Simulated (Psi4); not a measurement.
## Single-point calculation, with input and output: C3H6O

System: C3H6O.
Method: PBE/6-311++G(3df,3pd), RKS (Psi4 1.11).

The geometry comes from this level: PBE0-D4/def2-TZVP.

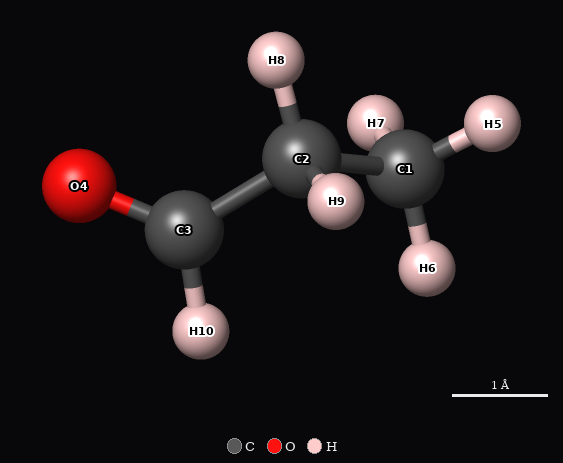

Figure 1. The structure (ball-and-stick view, seen at a tilt; atoms are numbered from 1 in the order of the input). Bond lengths as drawn: C–C 1.50 to 1.52 Å, C–H 1.09 to 1.11 Å and C–O 1.20 Å.

## The input (calc.in)
```
memory 1600 mb

molecule {
  0 1
  C     -0.707700     0.551310     0.734520
  C      0.009990    -0.611320     0.059310
  C      0.904630    -0.138160    -1.046290
  O      0.876860    -0.536860    -2.177460
  H     -1.291210     0.203260     1.587990
  H      0.002580     1.297550     1.100060
  H     -1.389300     1.048470     0.041120
  H     -0.687970    -1.346680    -0.344940
  H      0.650120    -1.119310     0.792320
  H      1.632020     0.651720    -0.746620
  symmetry c1
}

set {
  basis 6-311++G(3df,3pd)
  puream true
  scf_type df
  dft_radial_points 99
  dft_spherical_points 590
}

e_tot, wfn = energy('pbe', return_wfn=True)
```

Hardware: 1 thread of Intel Xeon @ 2.70GHz, 189 GiB of memory available, shared host.

Launch command:
```bash
psi4 -i calc.in -o calc.out -n 1
```

## What the program printed
```
Psi4 1.11 release

   => Loading Basis Set <=

    Name: 6-311++G(3DF,3PD)
    Role: ORBITAL
    Keyword: BASIS

         ---------------------------------------------------------
                                   SCF
                              RKS Reference
                        1 Threads,   1525 MiB Core
         ---------------------------------------------------------

  ==> Geometry <==

    Molecular point group: c1
    Full point group: C1

    Geometry (in Angstrom), charge = 0, multiplicity = 1:

       Center              X                  Y                   Z               Mass
    ------------   -----------------  -----------------  -----------------  -----------------
         C           -0.973303119853     0.727464029831     1.344577285738    12.000000000000
         C           -0.255613119853    -0.435165970169     0.669367285738    12.000000000000
         C            0.639026880147     0.037994029831    -0.436232714262    12.000000000000
         O            0.611256880147    -0.360705970169    -1.567402714262    15.994914619570
         H           -1.556813119853     0.379414029831     2.198047285738     1.007825032230
         H           -0.263023119853     1.473704029831     1.710117285738     1.007825032230
         H           -1.654903119853     1.224624029831     0.651177285738     1.007825032230
         H           -0.953573119853    -1.170525970169     0.265117285738     1.007825032230
         H            0.384516880147    -0.943155970169     1.402377285738     1.007825032230
         H            1.366416880147     0.827874029831    -0.136562714262     1.007825032230

  Running in c1 symmetry.

  Rotational constants: A =      0.87409  B =      0.14551  C =      0.14006 [cm^-1]
  Rotational constants: A =  26204.66728  B =   4362.35109  C =   4198.84120 [MHz]
  Nuclear repulsion =  117.065189229415580

  Charge       = 0
  Multiplicity = 1
  Electrons    = 32
  Nalpha       = 16
  Nbeta        = 16

  ==> Algorithm <==

  SCF Algorithm Type is DF.
  DIIS enabled.
  MOM disabled.
  Fractional occupation disabled.
  Guess Type is SAD.
  Energy threshold   = 1.00e-06
  Density threshold  = 1.00e-06
  Integral threshold = 1.00e-12

  ==> Primary Basis <==

  Basis Set: 6-311++G(3DF,3PD)
    Blend: 6-311++G(3DF,3PD)
    Number of shells: 100
    Number of basis functions: 264
    Number of Cartesian functions: 294
    Spherical Harmonics?: true
    Max angular momentum: 3

  ==> DFT Potential <==

   => LibXC <=

    Version 7.1.2

   => Composite Functional: PBE <=

    PBE GGA Exchange-Correlation Functional

    Deriv               =              1
    GGA                 =           TRUE
    Meta                =          FALSE

    Exchange Hybrid     =          FALSE
    MP2 Hybrid          =          FALSE

   => Exchange Functionals <=

    1.0000     XC_GGA_X_PBE

   => Correlation Functionals <=

    1.0000     XC_GGA_C_PBE

   => LibXC Density Thresholds  <==

    XC_GGA_C_PBE:  1.00E-12
    XC_GGA_X_PBE:  1.00E-15

   => Molecular Quadrature <=

    Radial Scheme          =       TREUTLER
    Pruning Scheme         =           NONE
    Nuclear Scheme         =       TREUTLER

    Blocking Scheme        =         OCTREE
    BS radius alpha        =              1
    Pruning alpha          =              1
    Radial Points          =             99
    Spherical Points       =            590
    Total Points           =         555329
    Total Blocks           =           3925
    Max Points             =            256
    Max Functions          =            255
    Weights Tolerance      =       1.00E-15

   => Loading Basis Set <=

    Name: (6-311++G(3DF,3PD) AUX)
    Role: JKFIT
    Keyword: DF_BASIS_SCF

  ==> Integral Setup <==

  DFHelper Memory: AOs need 0.365 GiB; user supplied 0.365 GiB.
  SCF_SUBTYPE=INCORE selected. In-core MEM_DF algorithm will be used.
  Using in-core AOs.

  ==> MemDFJK: Density-Fitted J/K Matrices <==

    J tasked:                   Yes
    K tasked:                    No
    wK tasked:                   No
    Memory [MiB]:               374
    Algorithm:                 Core
    Schwarz Cutoff:           1E-12
    Mask sparsity (%):       3.3517
    Fitting Condition:        1E-10

   => Auxiliary Basis Set <=

  Basis Set: (6-311++G(3DF,3PD) AUX)
    Blend: AUG-CC-PVTZ-JKFIT
    Number of shells: 204
    Number of basis functions: 692
    Number of Cartesian functions: 854
    Spherical Harmonics?: true
    Max angular momentum: 4

  Cached 20.0% of DFT collocation blocks in 0.643 [GiB].

  Minimum eigenvalue in the overlap matrix is 3.0762026507E-05.
  Reciprocal condition number of the overlap matrix is 2.2362230408E-06.
    Using symmetric orthogonalization.

  ==> Pre-Iterations <==

  SCF Guess: Superposition of Atomic Densities via on-the-fly atomic UHF (no occupation information).

   -------------------------
    Irrep   Nso     Nmo
   -------------------------
     A        264     264
   -------------------------
    Total     264     264
   -------------------------

  ==> Iterations <==

                           Total Energy        Delta E     RMS |[F,P]|

   @DF-RKS iter SAD:  -192.29847110992014   -1.92298e+02   0.00000e+00
   @DF-RKS iter   1:  -192.36370805187295   -6.52369e-02   4.20815e-03 DIIS/ADIIS
   @DF-RKS iter   2:  -191.22206919653468    1.14164e+00   6.59684e-03 DIIS/ADIIS
   @DF-RKS iter   3:  -192.95423041377225   -1.73216e+00   6.72562e-04 DIIS/ADIIS
   @DF-RKS iter   4:  -192.93596719322494    1.82632e-02   1.09500e-03 DIIS/ADIIS
   @DF-RKS iter   5:  -192.96731979001862   -3.13526e-02   1.98655e-04 DIIS/ADIIS
   @DF-RKS iter   6:  -192.96841267201066   -1.09288e-03   5.34655e-05 DIIS
   @DF-RKS iter   7:  -192.96849542723615   -8.27552e-05   1.36014e-05 DIIS
   @DF-RKS iter   8:  -192.96850116596553   -5.73873e-06   3.15002e-06 DIIS
   @DF-RKS iter   9:  -192.96850151244007   -3.46475e-07   5.92366e-07 DIIS
  Energy and wave function converged.

  ==> Post-Iterations <==

   Electrons on quadrature grid:
      Ntotal   =   31.9999980886 ; deviation = -1.911e-06

    Orbital Energies [Eh]
    ---------------------

    Doubly Occupied:

       1A    -18.749531     2A     -9.967234     3A     -9.898007
       4A     -9.891549     5A     -0.969591     6A     -0.726653
       7A     -0.602825     8A     -0.522006     9A     -0.438326
      10A     -0.409013    11A     -0.400477    12A     -0.370601
      13A     -0.345182    14A     -0.332837    15A     -0.318649
      16A     -0.214809

    Virtual:

      17A     -0.072410    18A     -0.018321    19A      0.001497
      20A      0.004498    21A      0.017644    22A      0.039316
      23A      0.042215    24A      0.054117    25A      0.061333
      26A      0.065974    27A      0.091958    28A      0.097150
      29A      0.105791    30A      0.108271    31A      0.117056
      32A      0.118745    33A      0.123245    34A      0.123845
      35A      0.140092    36A      0.150859    37A      0.157880
      38A      0.160546    39A      0.172035    40A      0.199940
      41A      0.219627    42A      0.236837    43A      0.259950
      44A      0.267892    45A      0.274077    46A      0.282167
      47A      0.294288    48A      0.301083    49A      0.301532
      50A      0.323131    51A      0.335418    52A      0.361548
      53A      0.370622    54A      0.376667    55A      0.386843
      56A      0.412906    57A      0.448965    58A      0.455236
      59A      0.467367    60A      0.483130    61A      0.497280
      62A      0.507155    63A      0.508937    64A      0.518002
      65A      0.530544    66A      0.533588    67A      0.545829
      68A      0.553137    69A      0.578501    70A      0.589602
      71A      0.605476    72A      0.634935    73A      0.650952
      74A      0.661888    75A      0.683519    76A      0.728157
      77A      0.742988    78A      0.745676    79A      0.763189
      80A      0.772591    81A      0.793065    82A      0.794995
      83A      0.820763    84A      0.822227    85A      0.845839
      86A      0.864563    87A      0.882159    88A      0.901632
      89A      0.929333    90A      0.939304    91A      0.947722
      92A      0.967965    93A      0.990593    94A      0.998928
      95A      1.021284    96A      1.024864    97A      1.052217
      98A      1.061196    99A      1.112608   100A      1.118039
     101A      1.140896   102A      1.176080   103A      1.254616
     104A      1.318587   105A      1.355132   106A      1.414880
     107A      1.441620   108A      1.484492   109A      1.499108
     110A      1.533863   111A      1.546286   112A      1.646971
     113A      1.667093   114A      1.679536   115A      1.706301
     116A      1.712160   117A      1.735962   118A      1.738717
     119A      1.792672   120A      1.798011   121A      1.801410
     122A      1.838528   123A      1.878001   124A      1.917193
     125A      1.985489   126A      2.003803   127A      2.038209
     128A      2.087389   129A      2.160614   130A      2.188176
     131A      2.218401   132A      2.269652   133A      2.296274
     134A      2.346176   135A      2.418194   136A      2.449337
     137A      2.502494   138A      2.514778   139A      2.551388
     140A      2.560531   141A      2.574175   142A      2.594038
     143A      2.618639   144A      2.662204   145A      2.675588
     146A      2.707842   147A      2.747546   148A      2.791097
     149A      2.814125   150A      2.864819   151A      2.899114
     152A      2.937121   153A      2.965153   154A      2.971063
     155A      2.992779   156A      3.019076   157A      3.039928
     158A      3.057344   159A      3.103843   160A      3.118036
     161A      3.144478   162A      3.166693   163A      3.189356
     164A      3.242339   165A      3.271672   166A      3.318517
     167A      3.366130   168A      3.374540   169A      3.408531
     170A      3.435472   171A      3.458206   172A      3.477559
     173A      3.485927   174A      3.525695   175A      3.567465
     176A      3.746111   177A      3.749330   178A      3.794955
     179A      3.885637   180A      3.924545   181A      3.969810
     182A      4.005005   183A      4.061170   184A      4.099497
     185A      4.107761   186A      4.143158   187A      4.155165
     188A      4.172736   189A      4.187706   190A      4.201705
     191A      4.244017   192A      4.368631   193A      4.416158
     194A      4.447672   195A      4.529913   196A      4.613788
     197A      4.651073   198A      4.668275   199A      4.731624
     200A      4.803647   201A      4.837589   202A      4.859403
     203A      4.895396   204A      4.942783   205A      4.955853
     206A      4.988135   207A      5.001602   208A      5.031463
     209A      5.068407   210A      5.177895   211A      5.265184
     212A      5.293895   213A      5.329937   214A      5.341606
     215A      5.436693   216A      5.465718   217A      5.497763
     218A      5.520333   219A      5.638940   220A      6.218446
     221A      6.484970   222A      6.629397   223A      7.080365
     224A      7.182196   225A      7.288010   226A      7.381023
     227A      7.422616   228A      7.549277   229A      7.589914
     230A      7.712154   231A      7.766900   232A      7.803622
     233A      7.877130   234A      7.905384   235A      8.037610
     236A      8.234986   237A      8.243964   238A      8.300186
     239A      8.306194   240A      8.365744   241A      8.392950
     242A      8.427370   243A      8.472655   244A      8.506749
     245A      8.551767   246A      8.572520   247A      8.604726
     248A      8.614212   249A      8.797787   250A      9.273325
     251A      9.437207   252A      9.475918   253A      9.658122
     254A      9.707716   255A      9.729891   256A     14.204072
     257A     14.232884   258A     14.526435   259A     14.678208
     260A     14.887902   261A     25.344003   262A     25.536449
     263A     26.010957   264A     50.094436

    Final Occupation by Irrep:
              A
    DOCC [    16 ]
    NA   [    16 ]
    NB   [    16 ]

  @DF-RKS Final Energy:  -192.96850151244007

   => Energetics <=

    Nuclear Repulsion Energy =            117.0651892294155800
    One-Electron Energy =                -492.5576620947865649
    Two-Electron Energy =                 209.3773034669063122
    DFT Exchange-Correlation Energy =     -26.8533321139754086
    Empirical Dispersion Energy =           0.0000000000000000
    VV10 Nonlocal Energy =                  0.0000000000000000
    Total Energy =                       -192.9685015124400707

Computation Completed

Properties will be evaluated at   0.000000,   0.000000,   0.000000 [a0]

Properties computed using the SCF density matrix

 Multipole Moments:

 ------------------------------------------------------------------------------------
     Multipole            Electronic (a.u.)      Nuclear  (a.u.)        Total (a.u.)
 ------------------------------------------------------------------------------------

 L = 1.  Multiply by 2.5417464519 to convert [e a0] to [Debye]
 Dipole X            :          2.3169186           -2.5070238           -0.1901052
 Dipole Y            :         -1.4444538            1.6781504            0.2336966
 Dipole Z            :         -4.6177950            5.7019144            1.0841194
 Magnitude           :                                                    1.1251973

 ------------------------------------------------------------------------------------

	total time  =        111 seconds =       1.85 minutes

    Psi4 run time: 0:01:51.18
```

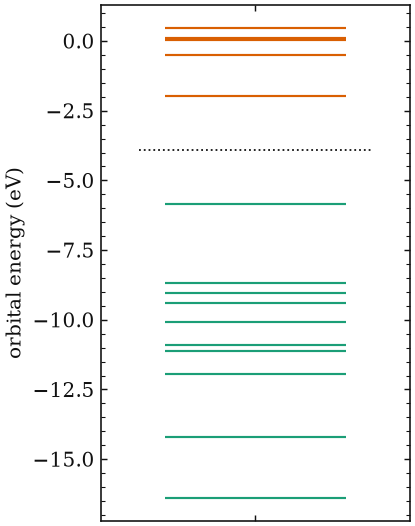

Figure 2. Orbital energies near the frontier; the dotted line parts filled from empty levels, and levels within 0.02 eV of each other stand side by side. Highest filled −5.85 eV, lowest empty −1.97 eV, 3.88 eV apart.

## Key numbers

| quantity | value |
| --- | --- |
| outcome | converged |
| total energy | −192.968502 hartree |
| basis functions | 264 |
| HOMO | −5.85 eV |
| LUMO | −1.97 eV |
| dipole moment | 2.86 D |
| wall time | 1.9 min |
| peak memory | 1.3 GiB |
